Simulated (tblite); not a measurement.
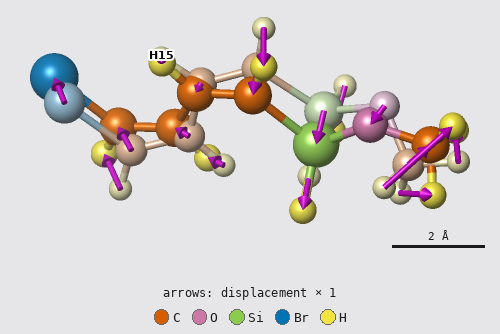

This is a relaxation of C₅H₉BrOSi. The starting structure is drawn faded, the final one solid; purple arrows show the displacements, at their true length. The two geometries are superimposed by the best rigid fit.

A ball-and-stick model, seen at a tilt.

Method: GFN2-xTB geometry optimisation, gas phase (tblite). 

> Atoms of which element are displaced furthest, and by how much?

Hydrogen: up to 2.01 Å, against 0.77 Å for silicon.

> Describe the change and its energy.

After 136 geometry steps the energy has fallen by 20.5 kcal/mol. The largest move after the best rigid fit is that of an H atom, 2.01 Å. Largest moves by element: H 2.01 Å, Si 0.77 Å, Br 0.73 Å, C 0.72 Å, O 0.53 Å. Near-neighbour distances that change, for instance: O–Si 1.718 → 1.621 Å, C–Si 1.823 → 1.874 Å, Br–C 1.914 → 1.889 Å, C–C 1.461 → 1.438 Å. Bond angles that change, for instance: C–O–Si 106.6° → 128.3°, O–Si–C 111.9° → 99.7°, C–C–H 124.3° → 116.4°. Among other motions, groups turn about C–O by about 80°, O–Si by about 45°, C–Si by about 30°. The run took 2 s on 1 thread of Arm Neoverse N1, on a shared host.
